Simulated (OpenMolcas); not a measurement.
# CH2NOSi (SMILES O=C=N[SiH2]), step by step

We compute the energy (ROHF/ANO-R0), then the energy (CASSCF(3,3)/ANO-R1), then the energy along one coordinate (CASPT2(3,3)/ANO-R1), then an energy scan (SC-NEVPT2(3,3)/ANO-R1), then an energy scan (MC-PDFT[tPBE](3,3)/ANO-R1) of CH2NOSi. 

The results are computed with OpenMolcas 26.06.

## (1) The system as given

CH2NOSi: 6 atoms, total charge 0, spin state doublet. SMILES: `O=C=N[SiH2]`. Geometry: relaxed at PBE0-D4/def2-TZVP.

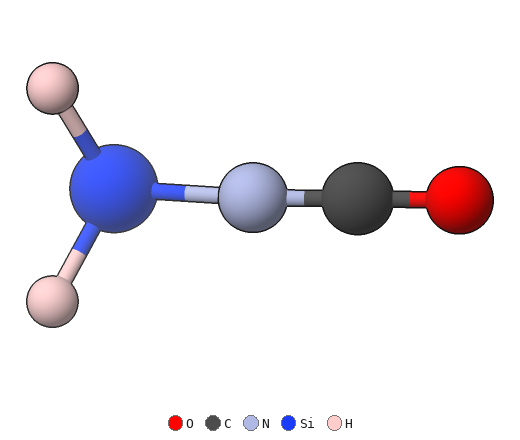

The structure, seen from a chosen angle (oxygen red, carbon dark grey, nitrogen light blue, silicon blue, hydrogen pink).

## (2) The energy at ROHF/ANO-R0 (sfX2C) (run 1)

Input file input.xyz:

```xyz
6

O      1.089700    -2.025700     1.610400
C      0.648500    -1.177800     0.945400
N      0.216300    -0.284900     0.279200
Si    -0.683300     0.591600    -0.875300
H      0.261300     1.214200    -1.839100
H     -1.490500     1.618700    -0.166800
```

Input file step1.input:

```
* CH2NOSi Hartree-Fock

&GATEWAY
  Coord = input.xyz
  Basis = ANO-R0
  Group = NoSym

&SEWARD

&SCF
  UHF
  Spin = 2
  PrOrbitals = 0

&RASSCF
  FileOrb = $Project.UnaOrb
  Spin = 2
  Nactel = 1 0 0
  Inactive = 18
  Ras2 = 1
  OutOrbitals = Canonical
  OrbListing = Nothing
```

Run with:

```bash
export MOLCAS_MEM=1860
pymolcas step1.input > step1.log
```

Output, cut to the lines that bear on the results:

```text
--- Start Module: gateway ---
[...]
--- Stop Module: gateway /rc=_RC_ALL_IS_WELL_ ---
[...]
      Basis functions           26
[...]
--- Start Module: scf ---
[...]
       Convergence after  19 Iterations
[...]
::    Total SCF energy                               -457.4608655093
[...]
      Total spin, S                                     0.5244833395
[...]
--- Stop Module: scf /rc=_RC_ALL_IS_WELL_ ---
[...]
--- Start Module: rasscf ---
[...]
      Number of active orbitals                  1
[...]
      Spin quantum number                      0.5
[...]
      Active orbitals                            1
[...]
      Number of CSFs                             1
[...]
      Number of root(s) required                 1
[...]
      Convergence after 13 iterations
[...]
      printout of CI-coefficients larger than  0.05 for root  1
      energy=    -457.458732
      conf/sym  1     Coeff  Weight
             1  u   1.00000 1.00000
      Natural orbitals and occupation numbers for root  1
      sym 1:   1.000000
      ************************************************************************************************************************
      *                                                    Final results                                                     *
[...]
::    RASSCF root number  1 Total energy:   -457.45873209
[...]
      Total electronic charge=   37.000000
      Total            charge=   -0.000000
[...]
      Dipole Moment (debye):
      Origin of the operator (angstrom)=    0.1095   -0.4322    0.2015
                   X= -5.6161E-01               Y= -8.0115E-01               Z= -3.9419E-01           Total=  1.0548E+00
      Quadrupole Moment (debye*angstrom):
[...]
--- Stop Module: rasscf /rc=_RC_ALL_IS_WELL_ ---
[...]
```

It took 5.1 s on 1 thread of Intel Xeon Platinum 8259CL at 2.50GHz (Skylake/Cascade Lake), shared host; peak memory 0.38 GiB.

## (3) The energy at CASSCF(3,3)/ANO-R1 (sfX2C) (run 2)

input.xyz is that of step 2.

Input file step2.input:

```
* CH2NOSi CASSCF
>>> EXPORT MOLCAS_PRINT=2
&GATEWAY
Coord=input.xyz
Basis=ANO-R0
Group=NoSym
&SEWARD
&RASSCF
FileOrb=$CurrDir/step1.RasOrb
Alter=1
1 16 18
Spin=2
Nactel=3 0 0
Inactive=17
Ras2=3
OrbListing=Nothing
>>> COPY $Project.RunFile RUNFIL1
>>> COPY $Project.RasOrb INPORB
&GATEWAY
Coord=input.xyz
Basis=ANO-R1
Group=NoSym
&SEWARD
>>> COPY $Project.RunFile RUNFIL2
&EXPBAS
&RASSCF
FileOrb=$Project.ExpOrb
Spin=2
Nactel=3 0 0
Inactive=17
Ras2=3
OrbListing=Nothing
```

Run with:

```bash
export MOLCAS_MEM=1860
pymolcas step2.input > step2.log
```

Output, cut to the lines that bear on the results:

```text
--- Start Module: gateway ---
[...]
      Basis functions           26
[...]
      Number of active orbitals                  3
[...]
      Spin quantum number                      0.5
[...]
      Active orbitals                            3
[...]
      Number of CSFs                             8
[...]
      Number of root(s) required                 1
[...]
      Convergence after 25 iterations
[...]
      printout of CI-coefficients larger than  0.05 for root  1
      energy=    -457.465327
      conf/sym  111     Coeff  Weight
             1  2u0   0.99605 0.99211
             8  0u2   0.07865 0.00619
      Natural orbitals and occupation numbers for root  1
      sym 1:   1.985090   1.000298   0.014612
      ************************************************************************************************************************
      *                                                    Final results                                                     *
[...]
::    RASSCF root number  1 Total energy:   -457.46532714
[...]
      Basis functions           70
[...]
      Convergence after 14 iterations
[...]
::    RASSCF root number  1 Total energy:   -458.05358377
[...]
      Total electronic charge=   37.000000
      Total            charge=   -0.000000
[...]
```

It took 17 s on 1 thread of Intel Xeon Platinum 8259CL at 2.50GHz (Skylake/Cascade Lake), shared host; peak memory 0.44 GiB.

[end of part 1 of 4]
